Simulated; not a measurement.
# Layer-resolved density of states of 1T-TiTe₂ under H-SiSi-H chair

The density of states of 1T-TiTe₂ under H-SiSi-H chair, projected onto the atoms of each layer (LDA, 18 × 18 k-points in the plane). Symbols along the top name the layers, the dashed line is the Fermi level. The brightest or darkest 1 % of values share one colour.

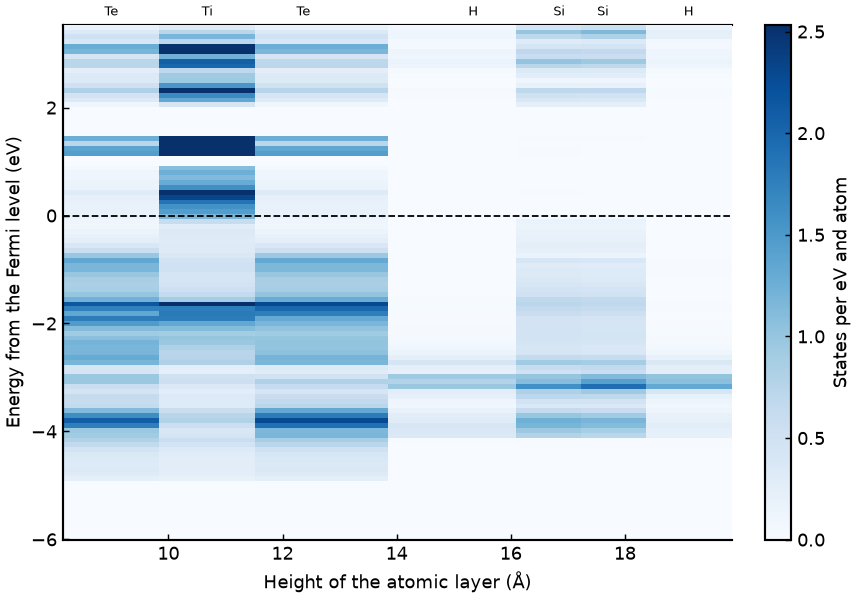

Within 1 eV of the Fermi level the Ti layer at 10.7 Å has the most states, 1.04 per eV and atom, and the H layers at 15.3 and 19.1 Å the fewest, 0.00. Only some of the empty bands were computed, so the map stops below the last of them and may lack states near its top. Spin–orbit coupling is left out. Both sheets share one cell in the plane, so at least one of them is strained.

Run time: 37 s on 4 threads of Intel Xeon Platinum 8488C (Sapphire Rapids), shared host (SCF, bands and DOS, LDA, TiSi2Te2H2, 7 atoms, k-mesh 18×18×1, cutoff 420 eV).
